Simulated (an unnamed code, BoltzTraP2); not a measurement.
# Cu3TeF (invented, antiperovskite type): deformation potentials from strained cells

Aim: how do the band edges of Cu3TeF (invented, antiperovskite type) move and split under small strains? The cell was relaxed beforehand at this level; its volume lies 48.8 % under that of the starting entry.

Method: DFT PBEsol, scalar-relativistic, plane waves, PAW, in the unnamed code.

## (1) The structure

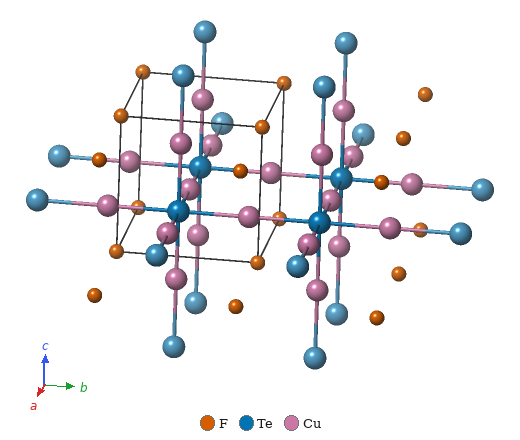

Start, viewed slightly off an axis; fluorine orange, tellurium blue, copper pink. 2×2×1 cells are drawn. Some periodic images of atoms are drawn too.

## (2) Tight relaxation

The runs that follow take small differences, which need a base closer to rest than an ordinary relaxation gives.

input.yaml reads:

```yaml
crystal:
  lattice:
    - [4.7686877675, 0.0, 0.0]
    - [0.0, 4.7686877675, 0.0]
    - [0.0, 0.0, 4.7686877675]
  atoms:
    - { symbol: F, position: [0.0, 0.0, 0.0] }
    - { symbol: Te, position: [0.5, 0.5, 0.5] }
    - { symbol: Cu, position: [0.5, 0.5, 0.0] }
    - { symbol: Cu, position: [0.5, 0.0, 0.5] }
    - { symbol: Cu, position: [0.0, 0.5, 0.5] }
kpoints:
  mp_grid: { grid: [6, 6, 6] }
hamiltonian:
  xc: pbesol
scf:
  occupations: { method: fixed }
output:
  forces: true
  stress: true
  eigenvalues: true
relax:
  adjacent_minimum: "off"
  f_tol: 0.001
  max_steps: 60
  cell: { stress_tol: 0.01 }
```

Started as:

```sh
$ dft run input.yaml --threads 4 --pin off --max-ram 9216MiB --backend cpu --events-out ev --progress --plain --runs-dir out
```

Numbers of over 12 decimals in the logs are rounded to 6 here.

The log of the run:

```text
Engine: dft, x86_64-unknown-linux-gnu
Pseudopotentials: kind: paw
Pseudopotential: F, paw, valence charge 7, recommended cutoff 420 eV (normal), F.paw
Pseudopotential: Te, paw, valence charge 16, recommended cutoff 420 eV (normal), Te.paw
Pseudopotential: Cu, paw, valence charge 19, recommended cutoff 420 eV (normal), Cu.paw
Functional definition: PBEsol
  exchange = pbesol_x
[...]
cell:  # Å, volume = 108.4418 Å³
    - [4.7686877675, 0.0, 0.0]
    - [0.0, 4.7686877675, 0.0]
    - [0.0, 0.0, 4.7686877675]
  atoms:
    - { symbol: F, position: [0.0, 0.0, 0.0] }
    - { symbol: Te, position: [0.5, 0.5, 0.5] }
    - { symbol: Cu, position: [0.5, 0.5, 0.0] }
    - { symbol: Cu, position: [0.5, 0.0, 0.5] }
    - { symbol: Cu, position: [0.0, 0.5, 0.5] }
[key lines of the parts left out:]
SCF converged after 9 iterations
Free energy (F): -27463.968107 eV
Fermi energy:    5.928757 eV
P = ⅓ Tr σ = -0.0015 GPa (-0.015 kbar)
```

Run time: 2.6 s. Hardware: 4 threads of Intel Xeon Platinum 8488C (Sapphire Rapids), shared host; peak memory 0.54 GiB; 9.3 s of CPU time.

Little changed from the start: no atom moved by 0.005 Å and no cell edge by 0.1 %.

Numbers from this step:

| Property | Result |
| --- | --- |
| free energy | -27463.9681 eV |
| pressure | -0.001520 GPa |
| energy per atom | -5492.7936 eV |
| volume per atom | 21.69 Å³ |
| VBM k | 0, -0.5, -0.5 |
| CBM k | 0, 0, 0 |
| gap on the ground-state mesh | 2.021 eV |
| direct gap on the ground-state mesh | 2.041 eV |

## (3) Curvature at the band edges

Central differences along 13 directions give the curvature at each extremum. Two step lengths are used, which the caption names.

input.yaml, the sections that differ from step 2:

```yaml
scf:
  occupations: { method: gaussian, width: 0.01 }
  n_extra_bands: 11
output:
  eigenvalues: true
  eigenstates:
    kpoints:
      - [0.0, 0.0, 0.0]
      - [0.006071682, 0.0, 0.0]
      - [0.0, 0.006071682, 0.0]
      - [0.0, 0.0, 0.006071682]
      - [0.004293327, 0.004293327, 0.0]
      - [0.004293327, -0.004293327, 0.0]
      - [0.004293327, 0.0, 0.004293327]
      - [0.004293327, 0.0, -0.004293327]
      [... 151 more points cut here ...]
checkpoint:
  read: start.run
  write: ck
  compress: false
  write_wavefunctions: false
  write_every: 100000
# crystal, kpoints, hamiltonian: as in step 2
# relax: removed
```

The log of the run:

```text
Warning: checkpoint.read: basis.xc_grid differs: saved 2, current 1 (points along each axis for each point of the dense box; where the key is left out runs that use forces, runs that use the stress, dielectric runs by a finite field, finite-displacement phonons, runs of phonons.displacement_patterns under a GGA or a meta-GGA, phonons by method: dfpt, dielectric runs by the response, runs on support functions, runs on [...]
[...]
--- Band table (eV; the first three rows and the last of 20) ---
  k-point 0: bands = [... 36 lower, 4.9871, 5.4542, 5.4542, 5.4542, 7.9495, 7.9495, 8.2018, 13.7297, ... 7 higher]
  k-point 1: bands = [... 36 lower, 4.9645, 5.4678, 5.4833, 5.4833, 8.0002, 8.1270, 8.9781, 12.9233, ... 7 higher]
  k-point 2: bands = [... 36 lower, 4.9456, 5.4885, 5.5220, 5.5220, 8.1180, 8.2869, 11.0235, 11.9299, ... 7 higher]
  k-point 19: bands = [... 36 lower, 5.0029, 5.6455, 5.6455, 5.6455, 8.8432, 8.8432, 8.8432, 14.0197, ... 7 higher]
[key lines of the parts left out:]
SCF converged after 3 iterations
Free energy (F): -27463.968149 eV
Fermi energy:    6.939188 eV
```

Elapsed: 6.7 s, on 4 threads; peak memory 0.73 GiB.

Numbers from this step:

```yaml
gap: 2.021 eV
least_direct_gap_at_the_extrema: 2.041 eV
```

Principal masses from central differences at 0.008 and 0.03 1/Å; none where several bands meet, where no mass tensor could be fitted or where the gap at the point is too small for a parabola. Band extrema:

```tsv
band	point	k1	k2	k3	valleys in the zone	degeneracy	E - E_VBM (eV)	direct gap there (eV)	m1 (m_e)	m2 (m_e)	m3 (m_e)	DOS mass of one valley (m_e)	conductivity mass (m_e)	non-parabolicity (1/eV)
conduction	Γ	0	0	0	1	2	2.021	2.495	-	-	-	-	-	-
conduction	M	0	-0.5	-0.5	3	1	2.041	2.041	0.26	0.26	0.722	0.365	0.33	-
valence	M	0	-0.5	-0.5	3	2	0	2.041	-	-	-	-	-	-
```

The refined gap is 2.021 eV, within a few meV of the value on the ground-state mesh. Spin–orbit coupling is left out, and with these heavy atoms it can move the edges and change the masses.

## (4) Strained cell: uniform, +0.5 %

Uniform scaling of the cell gives the volume potentials and the stiffness against it.

The cell differs from the one that the last finished run ended in (a 4.769 → 4.793 Å, b 4.769 → 4.793 Å, c 4.769 → 4.793 Å).

input.yaml reads:

```yaml
crystal:
  lattice:
    - [4.7925312063, 0.0, 0.0]
    - [0.0, 4.7925312063, 0.0]
    - [0.0, 0.0, 4.7925312063]
  atoms:
    - { symbol: F, position: [0.0, 0.0, 0.0] }
    - { symbol: Te, position: [0.5, 0.5, 0.5] }
    - { symbol: Cu, position: [0.5, 0.5, 0.0] }
    - { symbol: Cu, position: [0.5, 0.0, 0.5] }
    - { symbol: Cu, position: [0.0, 0.5, 0.5] }
kpoints:
  mp_grid: { grid: [6, 6, 6] }
hamiltonian:
  xc: pbesol
scf:
  occupations: { method: gaussian, width: 0.01 }
  n_extra_bands: 8
output:
  forces: true
  stress: true
  eigenvalues: true
  eigenstates:
    kpoints:
      - [0.0, 0.0, 0.0]
      - [0.0, 0.5, 0.5]
      - [0.5, 0.0, 0.5]
      - [0.5, 0.5, 0.0]
      - [0.0, 0.5, 0.5]
      - [0.5, 0.0, 0.5]
      - [0.5, 0.5, 0.0]
  write_potential: true
  volumetric_format: npy
```

The log of the run:

```text
[...]
Crystal: 5 atoms, lattice volume = 110.077 Å³
Basis set: ecut = 420 eV, 2109 PW (Γ), exchange–correlation on 72×72×72 points (8 copies of the dense FFT grid, shifted against one another)
Bands: 48, of which v1, the nominal top of the filled ones, is band 40 counted from 1 (39 counted from 0)
Symmetry: 48 space group operations
[...]
k-points: 20 of 216
[...]
k-point 0: bands = [... 36 lower, 4.8272, 5.3117, 5.3117, 5.3117, 7.7411, 7.7411, 7.9545, 13.4979, ... 4 higher]
  k-point 1: bands = [... 36 lower, 4.8052, 5.3206, 5.3386, 5.3386, 7.7903, 7.9027, 8.7390, 12.7095, ... 4 higher]
  k-point 2: bands = [... 36 lower, 4.7840, 5.3345, 5.3748, 5.3748, 7.9044, 8.0568, 10.7747, 11.7270, ... 4 higher]
  k-point 19: bands = [... 36 lower, 4.8759, 5.4705, 5.4705, 5.4705, 8.6760, 8.6760, 8.6760, 13.7636, ... 4 higher]
[key lines of the parts left out:]
SCF converged after 9 iterations
Free energy (F): -27463.963870 eV
Fermi energy:    6.752576 eV
P = ⅓ Tr σ = -0.7914 GPa (-7.914 kbar)
```

It took 2 s on 4 threads; peak memory 0.53 GiB.

From the run's Fermi level; bands 1 to 40 are filled. Levels at the listed points:

```tsv
k1	k2	k3	band 38 (eV)	band 39 (eV)	band 40 (eV)	band 41 (eV)	band 42 (eV)	band 43 (eV)
0	0	0	-1.441	-1.441	-1.441	0.9885	0.9885	1.202
0	0.5	0.5	-1.276	-0.9885	-0.9885	1.034	1.069	4.479
0.5	0	0.5	-1.276	-0.9885	-0.9885	1.034	1.069	4.479
0.5	0.5	0	-1.276	-0.9885	-0.9885	1.034	1.069	4.479
0	0.5	0.5	-1.276	-0.9885	-0.9885	1.034	1.069	4.479
0.5	0	0.5	-1.276	-0.9885	-0.9885	1.034	1.069	4.479
0.5	0.5	0	-1.276	-0.9885	-0.9885	1.034	1.069	4.479
```

The pressure is -0.79 GPa.

The run ends at a pressure of -0.79 GPa.

## (5) Strained cell: uniform, -0.5 %

The same strain reversed: the difference of the two runs gives the linear term.

The cell differs from the one that the last finished run ended in (a 4.793 → 4.745 Å, b 4.793 → 4.745 Å, c 4.793 → 4.745 Å).

Changes to input.yaml since step 4:

```diff
@@ -2,5 +2,5 @@
   lattice:
-    - [4.7925312063, 0.0, 0.0]
-    - [0.0, 4.7925312063, 0.0]
-    - [0.0, 0.0, 4.7925312063]
+    - [4.7448443287, 0.0, 0.0]
+    - [0.0, 4.7448443287, 0.0]
+    - [0.0, 0.0, 4.7448443287]
   atoms:
```

The log of the run:

```text
[...]
Crystal: 5 atoms, lattice volume = 106.823 Å³
Basis set: ecut = 420 eV, 2103 PW (Γ), exchange–correlation on 64×64×64 points (8 copies of the dense FFT grid, shifted against one another)
Bands: 48, of which v1, the nominal top of the filled ones, is band 40 counted from 1 (39 counted from 0)
Symmetry: 48 space group operations
[...]
k-points: 20 of 216
[...]
k-point 0: bands = [... 36 lower, 5.1502, 5.5998, 5.5998, 5.5998, 8.1623, 8.1623, 8.4542, 13.9661, ... 4 higher]
  k-point 1: bands = [... 36 lower, 5.1268, 5.6182, 5.6311, 5.6311, 8.2145, 8.3553, 9.2227, 13.1413, ... 4 higher]
  k-point 2: bands = [... 36 lower, 5.1105, 5.6454, 5.6724, 5.6724, 8.3361, 8.5217, 11.2771, 12.1370, ... 4 higher]
  k-point 19: bands = [... 36 lower, 5.1323, 5.8241, 5.8241, 5.8241, 9.0139, 9.0139, 9.0139, 14.2817, ... 4 higher]
[key lines of the parts left out:]
SCF converged after 9 iterations
Free energy (F): -27463.963957 eV
Fermi energy:    7.109291 eV
P = ⅓ Tr σ = 0.8527 GPa (8.527 kbar)
```

Run time: 1.9 s. Hardware: 4 threads; peak memory 0.53 GiB; 6.2 s of CPU time.

From the run's Fermi level; bands 1 to 40 are filled. Levels at the listed points:

```tsv
k1	k2	k3	band 38 (eV)	band 39 (eV)	band 40 (eV)	band 41 (eV)	band 42 (eV)	band 43 (eV)
0	0	0	-1.51	-1.51	-1.51	1.053	1.053	1.345
0	0.5	0.5	-1.284	-1.012	-1.012	1.012	1.122	4.511
0.5	0	0.5	-1.284	-1.012	-1.012	1.012	1.122	4.511
0.5	0.5	0	-1.284	-1.012	-1.012	1.012	1.122	4.511
0	0.5	0.5	-1.284	-1.012	-1.012	1.012	1.122	4.511
0.5	0	0.5	-1.284	-1.012	-1.012	1.012	1.122	4.511
0.5	0.5	0	-1.284	-1.012	-1.012	1.012	1.122	4.511
```

The pressure is 0.85 GPa.

The run ends at a pressure of 0.85 GPa.

## (6) Strained cell: along z, +0.5 %

A stretch along z lowers the symmetry: it can split degenerate edges and shift valleys on the z axis against those on x and y.

The cell differs from the one that the last finished run ended in (a 4.745 → 4.769 Å, b 4.745 → 4.769 Å, c 4.745 → 4.793 Å).

Changes to input.yaml since step 5:

```diff
@@ -2,5 +2,5 @@
   lattice:
-    - [4.7448443287, 0.0, 0.0]
-    - [0.0, 4.7448443287, 0.0]
-    - [0.0, 0.0, 4.7448443287]
+    - [4.7686877675, 0.0, 0.0]
+    - [0.0, 4.7686877675, 0.0]
+    - [0.0, 0.0, 4.7925312063]
   atoms:
```

The log of the run:

```text
[...]
Crystal: 5 atoms, lattice volume = 108.984 Å³
Basis set: ecut = 420 eV, 2105 PW (Γ), exchange–correlation on 64×64×72 points (8 copies of the dense FFT grid, shifted against one another)
Bands: 48, of which v1, the nominal top of the filled ones, is band 40 counted from 1 (39 counted from 0)
Symmetry: 16 space group operations
[...]
k-points: 40 of 216
[...]
k-point 0: bands = [... 36 lower, 4.9339, 5.4062, 5.4062, 5.4068, 7.8651, 7.8931, 8.1202, 13.6417, ... 4 higher]
  k-point 1: bands = [... 36 lower, 4.9107, 5.4183, 5.4333, 5.4333, 7.9420, 8.0594, 8.8666, 12.8630, ... 4 higher]
  k-point 2: bands = [... 36 lower, 4.9000, 5.4364, 5.4695, 5.4695, 8.0551, 8.2175, 10.8967, 11.8837, ... 4 higher]
  k-point 39: bands = [... 36 lower, 4.9611, 5.5831, 5.5831, 5.5947, 8.7618, 8.7997, 8.7997, 13.9056, ... 4 higher]
[key lines of the parts left out:]
SCF converged after 11 iterations
Free energy (F): -27463.966906 eV
Fermi energy:    6.874363 eV
P = ⅓ Tr σ = -0.2682 GPa (-2.682 kbar)
```

The job ended after 3.3 s (4 threads; peak memory 0.57 GiB; 12 s of CPU time).

From the run's Fermi level; bands 1 to 40 are filled. Levels at the listed points:

```tsv
k1	k2	k3	band 38 (eV)	band 39 (eV)	band 40 (eV)	band 41 (eV)	band 42 (eV)	band 43 (eV)
0	0	0	-1.468	-1.468	-1.468	0.9908	1.019	1.246
0	0.5	0.5	-1.296	-1.006	-0.9908	1.055	1.069	4.484
0.5	0	0.5	-1.296	-1.006	-0.9908	1.055	1.069	4.484
0.5	0.5	0	-1.293	-1.006	-1.006	1.028	1.04	4.459
0	0.5	0.5	-1.296	-1.006	-0.9908	1.055	1.069	4.484
0.5	0	0.5	-1.296	-1.006	-0.9908	1.055	1.069	4.484
0.5	0.5	0	-1.293	-1.006	-1.006	1.028	1.04	4.459
```

At this level the gap is 1.98 eV on the k-mesh of the self-consistent run, which can miss the band edges.

## (7) Strained cell: along z, -0.5 %

The same strain reversed: the difference of the two runs gives the linear term.

The cell differs from the one that the last finished run ended in (c 4.793 → 4.745 Å).

Changes to input.yaml since step 6:

```diff
@@ -4,3 +4,3 @@
     - [0.0, 4.7686877675, 0.0]
-    - [0.0, 0.0, 4.7925312063]
+    - [0.0, 0.0, 4.7448443287]
   atoms:
```

The log of the run:

```text
[...]
Crystal: 5 atoms, lattice volume = 107.900 Å³
Basis set: ecut = 420 eV, 2103 PW (Γ), exchange–correlation on 64×64×64 points (8 copies of the dense FFT grid, shifted against one another)
Bands: 48, of which v1, the nominal top of the filled ones, is band 40 counted from 1 (39 counted from 0)
Symmetry: 16 space group operations
[...]
k-points: 40 of 216
[...]
k-point 0: bands = [... 36 lower, 5.0416, 5.5021, 5.5026, 5.5026, 8.0063, 8.0327, 8.2868, 13.8028, ... 4 higher]
  k-point 1: bands = [... 36 lower, 5.0196, 5.5177, 5.5336, 5.5336, 8.0589, 8.1950, 9.0914, 12.9845, ... 4 higher]
  k-point 2: bands = [... 36 lower, 4.9921, 5.5410, 5.5752, 5.5752, 8.1815, 8.3569, 11.1510, 11.9768, ... 4 higher]
  k-point 39: bands = [... 36 lower, 5.0462, 5.6971, 5.7087, 5.7087, 8.8869, 8.8869, 8.9252, 14.0786, ... 4 higher]
[key lines of the parts left out:]
SCF converged after 11 iterations
Free energy (F): -27463.966875 eV
Fermi energy:    6.998057 eV
P = ⅓ Tr σ = 0.2799 GPa (2.799 kbar)
```

Wall time 3.1 s (4 threads); peak memory 0.57 GiB; 11 s of CPU time.

From the run's Fermi level; bands 1 to 40 are filled. Levels at the listed points:

```tsv
k1	k2	k3	band 38 (eV)	band 39 (eV)	band 40 (eV)	band 41 (eV)	band 42 (eV)	band 43 (eV)
0	0	0	-1.496	-1.495	-1.495	1.008	1.035	1.289
0	0.5	0.5	-1.296	-1.024	-1.008	1.013	1.073	4.464
0.5	0	0.5	-1.296	-1.024	-1.008	1.013	1.073	4.464
0.5	0.5	0	-1.3	-1.009	-1.009	1.04	1.103	4.516
0	0.5	0.5	-1.296	-1.024	-1.008	1.013	1.073	4.464
0.5	0	0.5	-1.296	-1.024	-1.008	1.013	1.073	4.464
0.5	0.5	0	-1.3	-1.009	-1.009	1.04	1.103	4.516
```

The run ends at a pressure of 0.28 GPa.

## (8) Strained cell: shear along [111], +0.5 %

A shear along [111] gives the trigonal potential and C44.

The cell differs from the one that the last finished run ended in (c 4.745 → 4.769 Å, α 90.0 → 89.4°, β 90.0 → 89.4°, γ 90.0 → 89.4°).

Changes to input.yaml since step 7:

```diff
@@ -2,5 +2,5 @@
   lattice:
-    - [4.7686877675, 0.0, 0.0]
-    - [0.0, 4.7686877675, 0.0]
-    - [0.0, 0.0, 4.7448443287]
+    - [4.7686877675, 0.0238434388, 0.0238434388]
+    - [0.0238434388, 4.7686877675, 0.0238434388]
+    - [0.0238434388, 0.0238434388, 4.7686877675]
   atoms:
```

The log of the run:

```text
[...]
Crystal: 5 atoms, lattice volume = 108.434 Å³
Basis set: ecut = 420 eV, 2103 PW (Γ), exchange–correlation on 64×64×64 points (8 copies of the dense FFT grid, shifted against one another)
Bands: 48, of which v1, the nominal top of the filled ones, is band 40 counted from 1 (39 counted from 0)
Symmetry: 12 space group operations
[...]
k-points: 32 of 216
[...]
k-point 0: bands = [... 36 lower, 4.9882, 5.4512, 5.4561, 5.4561, 7.9514, 7.9514, 8.2019, 13.5977, ... 4 higher]
  k-point 1: bands = [... 36 lower, 4.9655, 5.4673, 5.4838, 5.4841, 8.0021, 8.1280, 8.9789, 12.8930, ... 4 higher]
  k-point 2: bands = [... 36 lower, 4.9514, 5.4882, 5.5201, 5.5251, 8.1196, 8.2870, 11.0243, 11.9139, ... 4 higher]
  k-point 31: bands = [... 36 lower, 5.0049, 5.6139, 5.6629, 5.6629, 8.7783, 8.8775, 8.8775, 14.0189, ... 4 higher]
[key lines of the parts left out:]
SCF converged after 9 iterations
Free energy (F): -27463.969175 eV
Fermi energy:    6.942697 eV
P = ⅓ Tr σ = -0.0053 GPa (-0.053 kbar)
```

It took 2.4 s on 4 threads; peak memory 0.55 GiB.

From the run's Fermi level; bands 1 to 40 are filled. Levels at the listed points:

```tsv
k1	k2	k3	band 38 (eV)	band 39 (eV)	band 40 (eV)	band 41 (eV)	band 42 (eV)	band 43 (eV)
0	0	0	-1.491	-1.487	-1.487	1.009	1.009	1.259
0	0.5	0.5	-1.302	-1.017	-1.009	1.028	1.063	4.454
0.5	0	0.5	-1.302	-1.017	-1.009	1.028	1.063	4.454
0.5	0.5	0	-1.302	-1.017	-1.009	1.028	1.063	4.454
0	0.5	0.5	-1.302	-1.017	-1.009	1.028	1.063	4.454
0.5	0	0.5	-1.302	-1.017	-1.009	1.028	1.063	4.454
0.5	0.5	0	-1.302	-1.017	-1.009	1.028	1.063	4.454
```

The run ends at a pressure of -0.01 GPa.

(Continued in part 2 of 2.)

[Launcher and loader lines and one remark on files are left out of these logs.]

[Logs are printed without paths, hosts, clocks, repeated set-up lines and the standing remarks that a program may print on its own settings, such as how far it seeks lower states.]

[Hosts, paths, dates, database ids (printed as entryN), source tags and the programs' standing remarks are cut or masked in the printed files.]
